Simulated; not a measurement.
# B3Ir: candidate structures

Which of 2 starting structures gives the lowest energy for B3Ir? Each is relaxed alike.

Program: an electronic-structure code. Level of theory: DFT PBE, scalar-relativistic, plane waves, PAW. These are calculated values, not measurements.

**1. The starting structure**

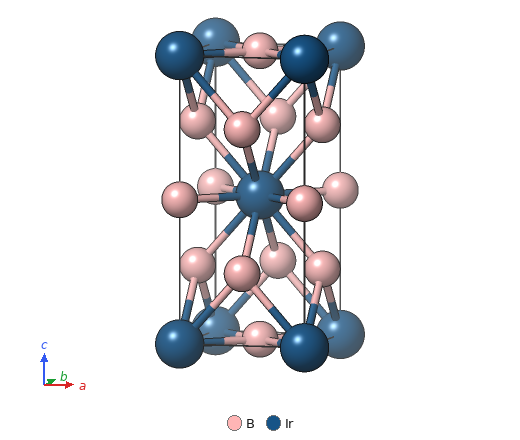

The starting structure, seen slightly off an axis (boron pink, iridium blue). Atoms on the faces are drawn again on the opposite ones. The cell drawn here is the conventional one.

Coordinates:

```xyz
4
Lattice="-1.5454 1.5454 3.4520 1.5454 -1.5454 3.4520 1.5454 1.5454 -3.4520" Properties=species:S:1:pos:R:3 pbc="T T T"
B     0.0000    0.0000    3.4520
B     1.5454    0.0000    1.7260
B     0.0000    1.5454    1.7260
Ir    0.0000    0.0000    0.0000
```

This is candidate A: TiAl3 (D0_22) type (I4/mmm, No. 139).

**2. Quick check of gap, pressure and forces (candidate A)**

input.yaml reads:

```yaml
crystal:
  lattice:
    - [-1.5453914408, 1.5453914408, 3.4520432184]
    - [1.5453914408, -1.5453914408, 3.4520432184]
    - [1.5453914408, 1.5453914408, -3.4520432184]
  atoms:
    - { symbol: B, position: [0.5, 0.5, 0.0] }
    - { symbol: B, position: [0.25, 0.75, 0.5] }
    - { symbol: B, position: [0.75, 0.25, 0.5] }
    - { symbol: Ir, position: [0.0, 0.0, 0.0] }
basis:
  ecutwfc: 420
kpoints:
  mp_grid: { grid: [8, 8, 8] }
hamiltonian:
  xc: pbe
scf:
  occupations: { method: gaussian, width: 0.1 }
  lower_state_search: "off"
output:
  forces: true
  stress: true
  eigenvalues: true
```

Run with:

```sh
$ dft run input.yaml --threads 1 --pin off --max-ram 2560MiB --backend cpu --events-out ev --progress --plain --runs-dir out
```

The program printed (excerpt; [...] marks lines left out):

```text
Warning: RAYON_NUM_THREADS=1 ignored (pool sized by the plan → 1); use --threads N
[...]
Pseudopotentials: kind: paw
Pseudopotential: B, paw, valence charge 3, recommended cutoff 420 eV (normal), B.paw
Pseudopotential: Ir, paw, valence charge 17, recommended cutoff 420 eV (normal), Ir.paw
Functional definition: PBE
[...]
Crystal: 4 atoms, lattice volume = 32.977 Å³
Basis set: ecut = 420 eV, 615 PW (Γ), exchange–correlation on 60×60×60 points (8 copies of the dense FFT grid, shifted against one another)
Bands: 17, of which v1, the nominal top of the filled ones, is band 13 counted from 1 (12 counted from 0)
Symmetry: 16 space group operations
Space group: I4/mmm (ITA 139), of the structure as read, at distance tolerance 3.2e-5 Å
[...]
E sigma→0 (E₀):  -12399.230857 eV
Entropy (-TS):   -0.006394 eV (-1.598 meV/atom)
Fermi energy:    19.840757 eV
[...]
--- Forces (eV/Å), atoms counted from 1 ---
  atom   1  B      0.00000000    -0.00000000    -0.00000000
  atom   2  B     -0.00000000    -0.00000000     0.00000000
  atom   3  B      0.00000000    -0.00000000     0.00000000
  atom   4  Ir     0.00000000     0.00000000     0.00000000
[...]
--- Stress (GPa, compression-positive) ---
       20.707542       0.000000       0.000000
        0.000000      20.707542       0.000000
        0.000000       0.000000     -13.201058
  P = ⅓ Tr σ = 9.4047 GPa (94.047 kbar)
--- Band table (eV; the first three rows and the last of 59) ---
  k-point 0: bands = ["-74.2948", "-31.3817", "-31.2068", "-31.2068", "3.0239", "11.0308", "11.7145", "12.6330", "12.6330", "13.0341", "15.7934", "18.7638", "18.7638", "19.7525", "21.8133", "21.8133", "23.0140"]
[...]
```

It took 2 s on 1 thread of Intel Xeon Platinum 8375C at 2.90GHz (Ice Lake), shared host; peak memory 0.38 GiB.

Read-out: pressure 9.4 GPa, largest force 0.00 eV/Å, gap on this mesh none (metal). With stress or forces this large, a rough relaxation on a coarse mesh goes ahead of the careful one.

**3. Coarse relaxation (candidate A)**

input.yaml: that of step 2 with these lines changed.

```diff
@@ -23 +23,6 @@
   eigenvalues: true
+relax:
+  adjacent_minimum: "off"
+  f_tol: 0.04
+  max_steps: 70
+  cell: { stress_tol: 0.4 }
```

Run with:

```sh
$ dft run input.yaml --threads 1 --pin off --max-ram 2560MiB --backend cpu --events-out ev --progress --plain --runs-dir out
```

The program printed:

```text
Warning: RAYON_NUM_THREADS=1 ignored (pool sized by the plan → 1); use --threads N
Engine: dft, x86_64-unknown-linux-gnu
[... 4 set-up lines as earlier in the session ...]
  parameter kappa = 0.804
  parameter beta = 0.06672455060314922
  exchange = pbe_x(kappa = kappa, mu = beta*pi^2/3)
  correlation = pbe_c(beta = beta)
Crystal: 4 atoms, lattice volume = 32.977 Å³
Basis set: ecut = 420 eV, 615 PW (Γ), exchange–correlation on 60×60×60 points (8 copies of the dense FFT grid, shifted against one another)
Bands: 17, of which v1, the nominal top of the filled ones, is band 13 counted from 1 (12 counted from 0)
[... 2 set-up lines as earlier in the session ...]
k-points: 59 of 512
Non-local potential: B, projectors of the file, l = 0: 2, l = 1: 2, l = 2: 1
Non-local potential: Ir, projectors of the file, l = 0: 3, l = 1: 2, l = 2: 2, l = 3: 1
PAW form: soft (Blöchl's): semilocal exchange-correlation on the pseudo side does not see the compensation charge
PAW one-centre angular grid: B, 110 points (default); XC on 64 Gauss nodes
PAW one-centre angular grid: Ir, 590 points (default); XC on 64 Gauss nodes
Initial density: superposition of atomic densities (neutral atoms: chi_scale 0, normalization atom), corrected by the library's trained network
Initial wavefunctions: pseudopotential atomic-orbital guess
Functional: x = pbe(κ = 0.804, μ = 0.2195149727645171), c = pbe(β = 0.06672455060314922)
SCF iter   1: F=—  HF=-12399.273207 eV  |F-HF|=—  |Δ(HF+E_count)|=         —  Δρ=1.86e-2  dr2=1.57e-1  ethr=1.77e-3  ⟨swp⟩=5.0  Hψ=4553  notcnv=0
preconditioner: auto → Kerker (q_TF=auto, 2.622 Å⁻¹)  [metal: Δε(μ)=0.012 eV  Ē_g=9.443 eV  σ=0.100 eV  W_gap=0.07  n_scr=10 (ndim 8)  ℏωp=27.4 eV  f_vac=0.000  D(μ)=1.24/eV (n_scr^D=10)]
SCF iter   2: F=—  HF=-12399.238899 eV  |F-HF|=—  |Δ(HF+E_count)|=   3.43e-2  Δρ=6.57e-3  dr2=1.71e-2  ethr=6.03e-4  ⟨swp⟩=1.9  Hψ=1629  notcnv=0
SCF iter   3: F=—  HF=-12399.234833 eV  |F-HF|=—  |Δ(HF+E_count)|=   4.07e-3  Δρ=2.71e-3  dr2=2.48e-3  ethr=6.57e-5  ⟨swp⟩=1.9  Hψ=1217  notcnv=0
SCF iter   4: F=—  HF=-12399.234084 eV  |F-HF|=—  |Δ(HF+E_count)|=   7.49e-4  Δρ=4.86e-4  dr2=8.95e-5  ethr=9.55e-6  ⟨swp⟩=2.7  Hψ=1499  notcnv=0
SCF iter   5: F=—  HF=-12399.234054 eV  |F-HF|=—  |Δ(HF+E_count)|=   2.99e-5  Δρ=1.07e-4  dr2=2.95e-6  ethr=3.44e-7  ⟨swp⟩=2.4  Hψ=1486  notcnv=0
SCF iter   6: F=-12399.234054 eV  HF=-12399.234054 eV  |F-HF|=4.10e-8  |Δ(HF+E_count)|=   5.58e-7  Δρ=1.75e-5  dr2=9.34e-8  ethr=3.85e-10  ⟨swp⟩=3.1  Hψ=4217  notcnv=0
SCF 1 converged in 6 iterations: F = -12399.234054 eV  dr2 = 9.34e-8
relax step   1: F+E_penalty+E_count = -12399.23405354 eV  Δ(F+E_penalty+E_count) = +0.000e0 eV  max|allowed force component| = 8.674e-17 eV/Å  Δτ_max = 0.0000 Å  P = +9.405 GPa  Ω = 32.977 Å³  (6 SCF iters, dr2 threshold 1.00e-7 eV, accepted)
Crystal: 4 atoms, lattice volume = 33.677 Å³
Basis set: ecut = 420 eV, 679 PW (Γ), exchange–correlation on 60×60×60 points (8 copies of the dense FFT grid, shifted against one another)
Initial density: handed on by an earlier stage of this run
Initial wavefunctions: those handed on with the density
iter 1 solved again at ethr=1.29e-4 eV; its pass at ethr=3.10e-3 eV (dr2=3.36e-2 eV) is discarded
SCF iter   1: F=—  HF=-12399.486068 eV  |F-HF|=—  |Δ(HF+E_count)|=         —  Δρ=1.14e-2  dr2=3.49e-2  ethr=1.29e-4  ⟨swp⟩=1.0  Hψ=6547  notcnv=0
preconditioner: auto → Kerker (q_TF=auto, 2.613 Å⁻¹)  [metal: Δε(μ)=0.001 eV  Ē_g=9.268 eV  σ=0.100 eV  W_gap=0.01  n_scr=10 (ndim 8)  ℏωp=27.1 eV  f_vac=0.000  D(μ)=1.05/eV (n_scr^D=10)]
SCF iter   2: F=—  HF=-12399.479081 eV  |F-HF|=—  |Δ(HF+E_count)|=   6.99e-3  Δρ=5.67e-3  dr2=6.18e-3  ethr=1.29e-4  ⟨swp⟩=1.7  Hψ=1163  notcnv=0
SCF iter   3: F=—  HF=-12399.477770 eV  |F-HF|=—  |Δ(HF+E_count)|=   1.31e-3  Δρ=1.27e-3  dr2=3.72e-4  ethr=2.38e-5  ⟨swp⟩=2.5  Hψ=1461  notcnv=0
SCF iter   4: F=—  HF=-12399.477705 eV  |F-HF|=—  |Δ(HF+E_count)|=   6.50e-5  Δρ=3.61e-4  dr2=2.71e-5  ethr=1.43e-6  ⟨swp⟩=2.4  Hψ=1423  notcnv=0
SCF iter   5: F=—  HF=-12399.477700 eV  |F-HF|=—  |Δ(HF+E_count)|=   4.93e-6  Δρ=6.09e-5  dr2=1.06e-6  ethr=1.04e-7  ⟨swp⟩=2.3  Hψ=1722  notcnv=0
SCF iter   6: F=-12399.477700 eV  HF=-12399.477700 eV  |F-HF|=5.19e-9  |Δ(HF+E_count)|=   1.67e-7  Δρ=8.80e-6  dr2=2.10e-8  ethr=1.54e-9  ⟨swp⟩=5.0  Hψ=4221  notcnv=0
SCF 2 converged in 6 iterations: F = -12399.477700 eV  dr2 = 2.10e-8
relax step   2: F+E_penalty+E_count = -12399.47770023 eV  Δ(F+E_penalty+E_count) = -2.436e-1 eV  max|allowed force component| = 2.429e-17 eV/Å  Δτ_max = 0.0000 Å  P = +0.848 GPa  Ω = 33.677 Å³  energy of the carried Pulay correction = -1.220e-3 eV  (6 SCF iters, dr2 threshold 4.00e-7 eV, accepted)
Crystal: 4 atoms, lattice volume = 33.648 Å³
Basis set: ecut = 420 eV, 655 PW (Γ), exchange–correlation on 60×60×60 points (8 copies of the dense FFT grid, shifted against one another)
iter 1 solved again at ethr=1.48e-5 eV; its pass at ethr=3.10e-3 eV (dr2=3.86e-3 eV) is discarded
SCF iter   1: F=—  HF=-12399.493669 eV  |F-HF|=—  |Δ(HF+E_count)|=         —  Δρ=3.82e-3  dr2=4.05e-3  ethr=1.48e-5  ⟨swp⟩=1.9  Hψ=6078  notcnv=0
preconditioner: auto → Kerker (q_TF=auto, 2.614 Å⁻¹)  [metal: Δε(μ)=0.024 eV  Ē_g=9.257 eV  σ=0.100 eV  W_gap=0.14  n_scr=10 (ndim 8)  ℏωp=27.2 eV  f_vac=0.000  D(μ)=0.85/eV (n_scr^D=2)]
SCF iter   2: F=—  HF=-12399.492863 eV  |F-HF|=—  |Δ(HF+E_count)|=   8.07e-4  Δρ=1.89e-3  dr2=7.59e-4  ethr=1.48e-5  ⟨swp⟩=1.4  Hψ=1067  notcnv=0
SCF iter   3: F=—  HF=-12399.492693 eV  |F-HF|=—  |Δ(HF+E_count)|=   1.70e-4  Δρ=3.18e-4  dr2=1.84e-5  ethr=2.92e-6  ⟨swp⟩=2.3  Hψ=1422  notcnv=0
SCF iter   4: F=—  HF=-12399.492692 eV  |F-HF|=—  |Δ(HF+E_count)|=   5.59e-7  Δρ=7.64e-5  dr2=1.70e-6  ethr=7.06e-8  ⟨swp⟩=2.4  Hψ=1422  notcnv=0
SCF iter   5: F=-12399.492692 eV  HF=-12399.492692 eV  |F-HF|=9.46e-8  |Δ(HF+E_count)|=   2.91e-7  Δρ=2.00e-5  dr2=1.54e-7  ethr=1.54e-9  ⟨swp⟩=5.1  Hψ=4321  notcnv=0
SCF 3 converged in 5 iterations: F = -12399.492692 eV  dr2 = 1.54e-7
relax step   3: F+E_penalty+E_count = -12399.49269163 eV  Δ(F+E_penalty+E_count) = -1.499e-2 eV  max|allowed force component| = 3.469e-17 eV/Å  Δτ_max = 0.0000 Å  P = +1.074 GPa  Ω = 33.648 Å³  energy of the carried Pulay correction = -1.204e-3 eV  (5 SCF iters, dr2 threshold 4.00e-7 eV, accepted)
Crystal: 4 atoms, lattice volume = 33.756 Å³
Basis set: ecut = 420 eV, 663 PW (Γ), exchange–correlation on 60×60×60 points (8 copies of the dense FFT grid, shifted against one another)
iter 1 solved again at ethr=3.58e-7 eV; its pass at ethr=3.10e-3 eV (dr2=9.31e-5 eV) is discarded
SCF iter   1: F=—  HF=-12399.493100 eV  |F-HF|=—  |Δ(HF+E_count)|=         —  Δρ=5.41e-4  dr2=1.09e-4  ethr=3.58e-7  ⟨swp⟩=2.9  Hψ=5679  notcnv=0
preconditioner: auto → none  [insulator: Δε(μ)=0.123 eV  Ē_g=9.230 eV  σ=0.100 eV  W_gap=0.50  n_scr=10 (ndim 8)  ℏωp=27.1 eV  f_vac=0.000  D(μ)=0.87/eV (n_scr^D=2)  ε∞_Penn≈9.6]
SCF iter   2: F=—  HF=-12399.493078 eV  |F-HF|=—  |Δ(HF+E_count)|=   2.24e-5  Δρ=1.84e-4  dr2=5.94e-6  ethr=3.58e-7  ⟨swp⟩=2.3  Hψ=1383  notcnv=0
iter 3 did not close the SCF: its close was put off for the readings that it lacked (scf_convergence_deferred on its scf_iter line)
SCF iter   3: F=-12399.493076 eV  HF=-12399.493076 eV  |F-HF|=1.67e-7  |Δ(HF+E_count)|=   1.41e-6  Δρ=4.71e-5  dr2=3.75e-7  ethr=2.28e-8  ⟨swp⟩=2.5  Hψ=1479  notcnv=0
iter 4 did not close the SCF: its close was put off for the readings that it lacked (scf_convergence_deferred on its scf_iter line)
SCF iter   4: F=-12399.493076 eV  HF=-12399.493076 eV  |F-HF|=3.72e-9  |Δ(HF+E_count)|=   2.58e-8  Δρ=6.02e-6  dr2=7.61e-9  ethr=1.44e-9  ⟨swp⟩=2.1  Hψ=1411  notcnv=0
iter 5 did not close the SCF: its close was put off for the readings that it lacked (scf_convergence_deferred on its scf_iter line)
SCF iter   5: F=-12399.493076 eV  HF=-12399.493076 eV  |F-HF|=5.28e-11  |Δ(HF+E_count)|=  2.46e-10  Δρ=1.24e-6  dr2=2.57e-10  ethr=2.93e-11  ⟨swp⟩=2.2  Hψ=1492  notcnv=0
SCF iter   6: F=-12399.493076 eV  HF=-12399.493076 eV  |F-HF|=1.09e-11  |Δ(HF+E_count)|=  4.55e-11  Δρ=1.38e-7  dr2=4.33e-12  ethr=1.00e-12  ⟨swp⟩=1.0  Hψ=2812  notcnv=0
SCF 4 converged in 6 iterations: F = -12399.493076 eV  dr2 = 4.33e-12
relax step   4: F+E_penalty+E_count = -12399.49307609 eV  Δ(F+E_penalty+E_count) = -3.845e-4 eV  max|allowed force component| = 1.596e-16 eV/Å  Δτ_max = 0.0000 Å  P = +0.090 GPa  Ω = 33.756 Å³  energy of the carried Pulay correction = -1.374e-3 eV  (6 SCF iters, dr2 threshold 4.00e-7 eV, accepted)
Basis set: ecut = 420 eV, 663 PW (Γ), exchange–correlation on 54×54×54 points (8 copies of the dense FFT grid, shifted against one another)
Initial wavefunctions: pseudopotential atomic-orbital guess (no wavefunctions were taken with the density)
iter 1 solved again at ethr=3.42e-8 eV; its pass at ethr=3.10e-3 eV (dr2=8.90e-6 eV) is discarded
SCF iter   1: F=—  HF=-12399.496044 eV  |F-HF|=—  |Δ(HF+E_count)|=         —  Δρ=4.49e-4  dr2=4.22e-6  ethr=3.42e-8  ⟨swp⟩=3.0  Hψ=7209  notcnv=0
preconditioner: auto → none  [insulator: Δε(μ)=0.123 eV  Ē_g=9.228 eV  σ=0.100 eV  W_gap=0.51  n_scr=10 (ndim 8)  ℏωp=27.1 eV  f_vac=0.000  D(μ)=0.87/eV (n_scr^D=2)  ε∞_Penn≈9.6]
SCF iter   2: F=—  HF=-12399.496089 eV  |F-HF|=—  |Δ(HF+E_count)|=   4.54e-5  Δρ=2.23e-4  dr2=9.64e-7  ethr=1.62e-8  ⟨swp⟩=1.3  Hψ=1164  notcnv=0
SCF iter   3: F=—  HF=-12399.496107 eV  |F-HF|=—  |Δ(HF+E_count)|=   1.78e-5  Δρ=1.45e-5  dr2=1.59e-8  ethr=3.71e-9  ⟨swp⟩=2.0  Hψ=1492  notcnv=0
iter 4 did not close the SCF: its close was put off for the readings that it lacked (scf_convergence_deferred on its scf_iter line)
SCF iter   4: F=-12399.496107 eV  HF=-12399.496107 eV  |F-HF|=3.51e-10  |Δ(HF+E_count)|=   5.30e-8  Δρ=1.90e-6  dr2=8.19e-10  ethr=6.11e-11  ⟨swp⟩=2.8  Hψ=1779  notcnv=0
iter 5 did not close the SCF: its close was put off for the readings that it lacked (scf_convergence_deferred on its scf_iter line)
SCF iter   5: F=-12399.496107 eV  HF=-12399.496107 eV  |F-HF|=5.46e-12  |Δ(HF+E_count)|=  9.28e-11  Δρ=3.23e-7  dr2=1.06e-11  ethr=3.15e-12  ⟨swp⟩=2.4  Hψ=1494  notcnv=0
SCF iter   6: F=-12399.496107 eV  HF=-12399.496107 eV  |F-HF|=0.00e0  |Δ(HF+E_count)|=  1.27e-11  Δρ=3.84e-8  dr2=2.00e-13  ethr=1.00e-12  ⟨swp⟩=1.2  Hψ=2278  notcnv=0
SCF 5 converged in 6 iterations: F = -12399.496107 eV  dr2 = 2.00e-13
relax step   5: F+E_penalty+E_count = -12399.49610712 eV  Δ(F+E_penalty+E_count) = -3.031e-3 eV  max|allowed force component| = 1.041e-16 eV/Å  Δτ_max = 0.0000 Å  P = +0.174 GPa  Ω = 33.756 Å³  stress off target by 2.73e-1 GPa  SCF on the basis re-selected at this cell (its energy is not comparable with the rows above)  (6 SCF iters)
basis re-selected at this cell: Δ(F+E_penalty+E_count) = -3.031e-3 eV, ΔP = +0.084 GPa vs the last step (what re-selecting the basis moved, of the pressure what is left beyond the Pulay correction that the steps carried, after the strain that the cell walked since its last selection, with what the two solves' SCF thresholds leave and, on support functions, any second-order correction that the steps lacked; it is no measure of the basis error at this ecutwfc). The dense FFT grid was sized anew with the basis: this SCF ran on 27×27×27 points, the steps before it on 30×30×30, so part of this shift can come from that change (see relax.cell in the input reference). This SCF's stress stands 2.73e-1 GPa from its target on what of the cell is left free (relax.cell.stress_tol is 4.00e-1 GPa) and its largest allowed force component is 1.04e-16 eV/Å (relax.f_tol is 4.00e-2 eV/Å): within both
SCF converged after 6 iterations
Free energy (F): -12399.496107 eV
Harris-Foulkes:  -12399.496107 eV  (|F-HF|=0.00e0)
Internal energy: -12399.491763 eV  (E = F + TS)
E sigma→0 (E₀):  -12399.493935 eV
Entropy (-TS):   -0.004344 eV (-1.086 meV/atom)
Fermi energy:    19.068547 eV
--- Per-component energies (eV) ---
  E_band       = -118.809246
  E_kinetic    = 765.497086
  E_local      = -1605.355450  (includes V_loc(G=0)·N_el)
  E_nonlocal   = 105.098601
  E_hartree    = 635.007046
  E_xc         = -363.890676
  E_vxc        = -414.229449  (∫ρ·V_xc dr)
  E_paw        = -9458.920745  (= ΣΔE_a)
  E_vpaw       = -239.834197  (= ΣTr[D̂ρ^β])
  E_aug_tail   = 0.000082  (compensation charges beyond the density's cutoff)
  E_ewald      = -2476.927706
  E_smearing   = -0.004344  (= −TS)
  E_closure    = -0.000000  (closes the sum)
  Σ components = -12399.496107   (vs F -12399.496107, Δ=0.00e0)
--- Forces (eV/Å), atoms counted from 1 ---
  atom   1  B      0.00000000     0.00000000     0.00000000
  atom   2  B     -0.00000000     0.00000000     0.00000000
  atom   3  B      0.00000000     0.00000000    -0.00000000
  atom   4  Ir    -0.00000000    -0.00000000     0.00000000
  max |Σ_I F_I| component: 2.78e-17 eV/Å
--- Stress (GPa, compression-positive) ---
        0.273218       0.000000      -0.000000
        0.000000       0.273218      -0.000000
       -0.000000       0.000000      -0.023016
  P = ⅓ Tr σ = 0.1745 GPa (1.745 kbar)
--- Band table (eV; the first three rows and the last of 59) ---
  k-point 0: bands = ["-74.7666", "-31.7762", "-31.6938", "-31.6938", "2.7456", "11.2738", "11.6558", "11.7537", "11.7537", "13.5485", "15.1612", "17.9316", "17.9316", "18.3464", "21.9706", "21.9706", "22.1390"]
  k-point 1: bands = ["-74.7661", "-31.7751", "-31.7044", "-31.7039", "3.2002", "11.0479", "11.1764", "11.3063", "11.9411", "13.5224", "14.7828", "18.2661", "18.8529", "19.2288", "19.2817", "22.2276", "22.8905"]
  k-point 2: bands = ["-74.7647", "-31.7726", "-31.7298", "-31.7281", "4.4831", "10.1551", "10.5348", "11.3501", "11.5433", "12.6792", "15.3736", "18.2702", "18.4074", "19.7096", "19.9484", "20.7801", "23.4379"]
  k-point 58: bands = ["-74.7664", "-31.7915", "-31.6970", "-31.6970", "5.7600", "6.1954", "10.8937", "13.9181", "13.9181", "14.3692", "14.7112", "14.7112", "15.3400", "21.3532", "22.2952", "22.2952", "22.7086"]
--- Relaxed structure (4 steps of the walk, 4 accepted, 1 SCFs on fresh bases) ---
  F+E_penalty+E_count = -12399.49610712 eV   max|allowed force component| = 1.041e-16 eV/Å   (the final SCF, on the basis selected at the relaxed cell)
  cell:  # Å, volume = 33.7558 Å³
    - [-1.6111771025183335, 1.6111771025183335, 3.250882246816683]
    - [1.6111771025183335, -1.6111771025183335, 3.250882246816683]
    - [1.6111771025183335, 1.6111771025183335, -3.250882246816683]
  atoms:
    - { symbol: B, position: [0.5, 0.5, 3.373612928817645e-34] }
    - { symbol: B, position: [0.24999999999999997, 0.75, 0.4999999999999999] }
    - { symbol: B, position: [0.75, 0.24999999999999997, 0.4999999999999999] }
    - { symbol: Ir, position: [1.137783480473868e-35, 2.0853703194343227e-34, 2.1468445910657743e-34] }
```

Run time: 12 s. Hardware: 1 thread of Intel Xeon Platinum 8375C at 2.90GHz (Ice Lake), shared host; peak memory 0.4 GiB.

The steps of the relaxation:

```csv
step,E - E(step 1) (eV/cell),largest force component (eV/Å),pressure (GPa),volume (Å³)
1,0.0000,0.0000,9.40,32.98
2,-0.2436,0.0000,0.85,33.68
3,-0.2586,0.0000,1.07,33.65
4,-0.2590,0.0000,0.09,33.76
5,-0.2621,0.0000,0.17,33.76
```

Step 1 is the start. Step 5 repeats the geometry before it on a plane-wave basis chosen anew for that cell, so its energy need not be comparable with the rows above.

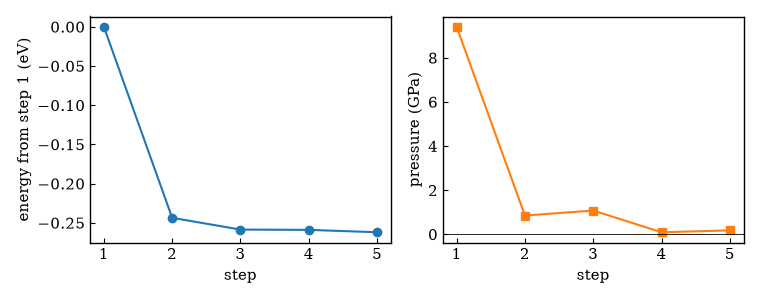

Energy and pressure along the relaxation.

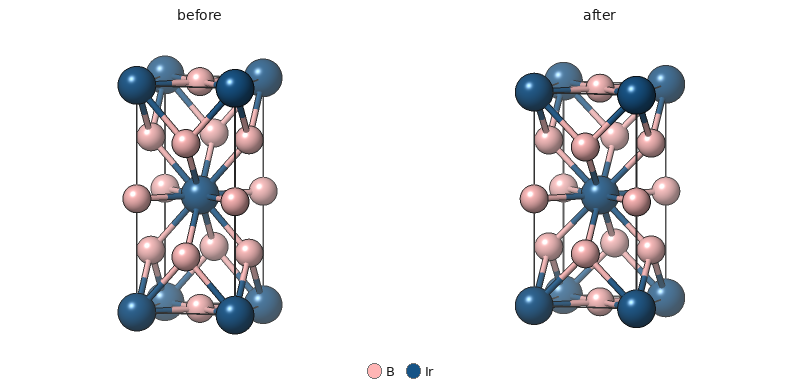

The structure before (left) and after (right) the relaxation, drawn at the same scale.

Lengths and angles in the start's conventional setting:

|  | before | after | change |
| --- | --- | --- | --- |
| a (Å) | 3.091 | 3.222 | +4.3 % |
| b (Å) | 3.091 | 3.222 | +4.3 % |
| c (Å) | 6.904 | 6.502 | -5.8 % |
| volume (Å³/atom) | 8.24 | 8.44 | +2.4 % |
| shortest distance (Å) | 2.186 | 2.279 | +4.3 % |
| space group (0.01 Å) | I4/mmm | I4/mmm | same |

The run keeps the 16 symmetry operations of the start, so it could not have lowered the symmetry.

(Continued in part 2 of 3.)
